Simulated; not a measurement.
**Nudged elastic band, with input and output: ZrNH$_{5}$ClO$_{2}$F (part 2 of 2)**

ZrNH$_{5}$ClO$_{2}$F; RKS PBE-D4/def2-SVP. It belongs to a series of runs on one base structure; here: band between the two ends.

Geometry of the input (Å):
```
Zr -0.1216  -0.0450  -0.0329
F  0.0349  0.1400  1.9134
O  1.6860  -0.4957  -0.4851
H  2.6358  -0.6458  -0.5790
Cl -0.6225  1.9798  -1.2057
N  -1.0446  -1.7494  -0.7357
H  -0.5043  -2.5330  -1.1207
H  -2.0076  -1.8369  -1.0830
O  -2.3732  0.0413  0.8874
H  -2.5215  -0.9262  0.9443
H  -2.1206  0.2894  1.8030
```

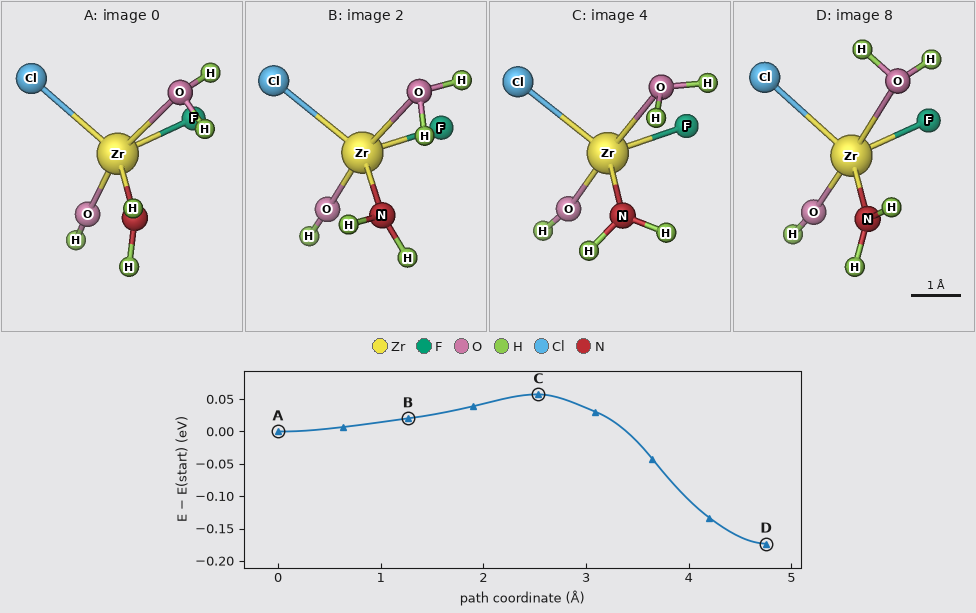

Figure 1. Images of the last band (counted from 0; ball-and-stick, seen at a tilt) above the energy along the path; the line is a cubic interpolation that uses the forces. The highest image is number 4, 0.057 eV above the start and 0.231 eV above the end (the climbing image); the end lies 0.173 eV below the start. The path is 4.76 Å long. The band converged in 25 iterations.

```
Total energy: -22169.89281682 eV, -814.7285337249 hartree
Atom 0 at    -0.060769    -0.083636     0.078715 Å, force    -0.001459    -0.016307     0.000386 eV/Å
Atom 1 at     0.264888    -0.160106     1.988524 Å, force    -0.000063     0.004287    -0.002822 eV/Å
Atom 2 at     1.691402    -0.376598    -0.654710 Å, force    -0.006659     0.038051    -0.008999 eV/Å
Atom 3 at     2.563159    -0.356740    -1.070375 Å, force     0.002673    -0.027040     0.008108 eV/Å
Atom 4 at    -0.611824     1.948675    -1.082817 Å, force    -0.000957    -0.000576     0.002824 eV/Å
Atom 5 at    -1.122318    -1.702768    -0.662792 Å, force     0.001670    -0.000239    -0.008089 eV/Å
Atom 6 at    -1.473431    -2.507494    -0.128899 Å, force    -0.003738    -0.004057     0.008518 eV/Å
Atom 7 at    -0.929226    -2.043531    -1.613673 Å, force     0.005857     0.001000    -0.007073 eV/Å
Atom 8 at    -2.260116     0.167208     1.037727 Å, force     0.001421     0.008939     0.013294 eV/Å
Atom 9 at    -2.699832    -0.496898     0.461619 Å, force     0.003576    -0.003089    -0.001119 eV/Å
Atom 10 at    -2.321133    -0.169613     1.952580 Å, force    -0.002323    -0.000970    -0.005027 eV/Å
Dipole moment:    -0.267359    -0.822756     0.088625 e Å
this run last wrote the band of iteration 25 to [file]
```

## The last band as extended XYZ (Å, eV, eV/Å)
```
11
Properties=species:S:1:pos:R:3:forces:R:3 image=0 energy=-22169.95003
Zr   -0.1216   -0.0450   -0.0329    0.0048   0.0022  -0.0062
F     0.0349    0.1400    1.9134    0.0001  -0.0021   0.0027
O     1.6860   -0.4957   -0.4851   -0.0211   0.0029   0.0027
H     2.6358   -0.6458   -0.5790    0.0188  -0.0021  -0.0022
Cl   -0.6225    1.9798   -1.2057    0.0011   0.0009  -0.0002
N    -1.0446   -1.7494   -0.7357   -0.0103   0.0051   0.0016
H    -0.5043   -2.5330   -1.1207   -0.0002  -0.0026   0.0007
H    -2.0076   -1.8369   -1.0830    0.0090  -0.0018   0.0009
O    -2.3732    0.0413    0.8874    0.0037   0.0133   0.0128
H    -2.5215   -0.9262    0.9443   -0.0032  -0.0114   0.0021
H    -2.1206    0.2894    1.8030   -0.0026  -0.0045  -0.0148
11
Properties=species:S:1:pos:R:3:forces:R:3 image=1 energy=-22169.94323
Zr   -0.1217   -0.0129   -0.0076   -0.0056  -0.0078  -0.0116
F     0.1263    0.0659    1.9214   -0.0055   0.0041   0.0047
O     1.6752   -0.4466   -0.5175    0.0005  -0.0034  -0.0039
H     2.6139   -0.6028   -0.6858    0.0021  -0.0006   0.0071
Cl   -0.6133    1.9935   -1.2066    0.0000   0.0023  -0.0008
N    -1.1263   -1.7330   -0.6284    0.0074   0.0018  -0.0034
H    -0.6364   -2.6296   -0.7347    0.0064  -0.0010  -0.0091
H    -1.9058   -1.7334   -1.3003   -0.0067   0.0031   0.0102
O    -2.3731    0.0723    0.8923    0.0030  -0.0001  -0.0003
H    -2.3757   -0.9067    0.7171   -0.0019   0.0009   0.0049
H    -2.2222    0.1517    1.8559    0.0002   0.0006   0.0021
11
Properties=species:S:1:pos:R:3:forces:R:3 image=2 energy=-22169.92988
Zr   -0.1099   -0.0210    0.0302    0.0087   0.0065   0.0037
F     0.1930   -0.0506    1.9446   -0.0006   0.0019  -0.0032
O     1.6781   -0.3980   -0.5555   -0.0065   0.0045  -0.0034
H     2.5887   -0.5471   -0.8415    0.0021  -0.0067   0.0104
Cl   -0.6065    1.9652   -1.2019   -0.0009  -0.0002  -0.0017
N    -1.1757   -1.7186   -0.5845   -0.0019  -0.0093   0.0029
H    -0.8323   -2.6648   -0.3733    0.0060   0.0071  -0.0101
H    -1.6310   -1.7663   -1.5063   -0.0114   0.0029   0.0028
O    -2.3568    0.1476    0.9236    0.0012   0.0058   0.0004
H    -2.4093   -0.7905    0.5752   -0.0004  -0.0179  -0.0018
H    -2.2975    0.0624    1.8954    0.0034   0.0054  -0.0001
11
Properties=species:S:1:pos:R:3:forces:R:3 image=3 energy=-22169.91104
Zr   -0.0842   -0.0482    0.0749    0.0106  -0.0194   0.0057
F     0.2267   -0.1486    1.9838   -0.0100   0.0053  -0.0123
O     1.6926   -0.3754   -0.5780   -0.0176   0.0302  -0.0267
H     2.5518   -0.4520   -1.0130    0.0059  -0.0220   0.0261
Cl   -0.5957    1.9411   -1.1569    0.0023   0.0028  -0.0003
N    -1.1750   -1.6962   -0.6078   -0.0251   0.0050   0.0159
H    -1.1172   -2.6163   -0.1509    0.0166  -0.0083  -0.0013
H    -1.2819   -1.8764   -1.6152   -0.0090   0.0175   0.0000
O    -2.3240    0.1913    0.9747   -0.0013   0.0025   0.0104
H    -2.5168   -0.6476    0.4735    0.0284  -0.0211  -0.0150
H    -2.3356   -0.0531    1.9208   -0.0009   0.0075  -0.0024
11
Properties=species:S:1:pos:R:3:forces:R:3 image=4 energy=-22169.89273
Zr   -0.0608   -0.0836    0.0787   -0.0015  -0.0163   0.0004
F     0.2649   -0.1601    1.9885   -0.0001   0.0043  -0.0028
O     1.6914   -0.3766   -0.6547   -0.0067   0.0381  -0.0090
H     2.5632   -0.3567   -1.0704    0.0027  -0.0270   0.0081
Cl   -0.6118    1.9487   -1.0828   -0.0010  -0.0006   0.0028
N    -1.1223   -1.7028   -0.6628    0.0017  -0.0002  -0.0081
H    -1.4734   -2.5075   -0.1289   -0.0037  -0.0041   0.0085
H    -0.9292   -2.0435   -1.6137    0.0059   0.0010  -0.0071
O    -2.2601    0.1672    1.0377    0.0014   0.0089   0.0133
H    -2.6998   -0.4969    0.4616    0.0036  -0.0031  -0.0011
H    -2.3211   -0.1696    1.9526   -0.0023  -0.0010  -0.0050
11
Properties=species:S:1:pos:R:3:forces:R:3 image=5 energy=-22169.91941
Zr   -0.0450   -0.1166    0.0631    0.0006  -0.0102  -0.0084
F     0.2242   -0.1414    1.9900    0.0003   0.0062   0.0033
O     1.7175   -0.3944   -0.6471   -0.0037   0.0154  -0.0100
H     2.6114   -0.3921   -1.0124    0.0046  -0.0089   0.0040
Cl   -0.6232    1.9265   -1.0834   -0.0084   0.0000   0.0016
N    -1.0138   -1.7512   -0.7176    0.0102  -0.0227  -0.0115
H    -1.6887   -2.3785   -0.2662   -0.0201   0.0268  -0.0254
H    -0.6766   -2.2204   -1.5668    0.0326  -0.0185   0.0167
O    -2.2165    0.1256    1.0398    0.0117  -0.0107   0.0073
H    -2.9494   -0.2767    0.5380   -0.0335   0.0260   0.0152
H    -2.2991   -0.1622    1.9685    0.0056  -0.0035   0.0070
11
Properties=species:S:1:pos:R:3:forces:R:3 image=6 energy=-22169.99237
Zr   -0.0332   -0.1804    0.0581   -0.0034  -0.0257  -0.0061
F     0.2229   -0.1318    1.9891    0.0032   0.0026   0.0021
O     1.7331   -0.4123   -0.6544    0.0080   0.0133  -0.0076
H     2.6393   -0.4336   -0.9870    0.0088   0.0008   0.0004
Cl   -0.6955    1.8831   -1.0226   -0.0510  -0.0152   0.0364
N    -0.9495   -1.8148   -0.7563    0.0246  -0.0354  -0.0146
H    -1.7381   -2.3222   -0.3407   -0.0028   0.0240  -0.0448
H    -0.6027   -2.3417   -1.5645    0.0389  -0.0446  -0.0032
O    -2.2036   -0.1673    1.0423    0.0041  -0.1420   0.0056
H    -3.0256    0.0449    0.5669   -0.0324   0.1260   0.0214
H    -2.3063    0.0945    1.9750    0.0020   0.0962   0.0104
11
Properties=species:S:1:pos:R:3:forces:R:3 image=7 energy=-22170.08335
Zr   -0.0579   -0.2465    0.0705   -0.0014  -0.0149  -0.0024
F     0.1437   -0.2163    2.0109   -0.0103  -0.0117   0.0019
O     1.7233   -0.3991   -0.6261   -0.0090   0.0072   0.0024
H     2.6429   -0.4102   -0.9224   -0.0034   0.0137   0.0006
Cl   -0.8519    1.8297   -0.9125   -0.0501  -0.0164   0.0241
N    -0.9026   -1.8931   -0.7742    0.0034  -0.0156   0.0076
H    -1.7879   -2.3074   -0.4631    0.0003  -0.0009  -0.0267
H    -0.5054   -2.4629   -1.5279    0.0207  -0.0343   0.0080
O    -2.2982   -0.2193    1.0002   -0.0124  -0.0179  -0.0131
H    -2.8527    0.4359    0.5323    0.0364   0.0868   0.0031
H    -2.2124    0.1076    1.9180    0.0259   0.0041  -0.0056
11
Properties=species:S:1:pos:R:3:forces:R:3 image=8 energy=-22170.12351
Zr   -0.1038   -0.3072    0.0632    0.0015   0.0232   0.0025
F     0.0741   -0.3512    2.0069   -0.0076  -0.0087  -0.0052
O     1.6922   -0.3869   -0.6042    0.0054   0.0166  -0.0034
H     2.6115   -0.2843   -0.8856   -0.0083  -0.0064   0.0038
Cl   -0.9217    1.8089   -0.8601    0.0064  -0.0016  -0.0030
N    -0.8897   -1.9756   -0.7852   -0.0040  -0.0063  -0.0029
H    -1.8354   -2.3244   -0.5939   -0.0022  -0.0042   0.0012
H    -0.4210   -2.6087   -1.4418   -0.0035  -0.0004   0.0038
O    -2.3551   -0.1222    0.9315   -0.0133  -0.0078  -0.0005
H    -2.6053    0.7636    0.5846    0.0207  -0.0059  -0.0100
H    -2.2050    0.0065    1.8903    0.0050   0.0016   0.0137
```

## Key numbers

| quantity | value |
| --- | --- |
| outcome | converged |
| highest image above the start | 0.057 eV |
| highest image above the end | 0.231 eV |
| hardware | 4 threads of Arm Neoverse V1, 24 GiB of memory available, shared host |
| wall time | 5.5 min (CPU time 21 min) |
| peak memory | 0.2 GiB |

## Remarks

Whether the highest image is a saddle point, and of what order, was not checked.
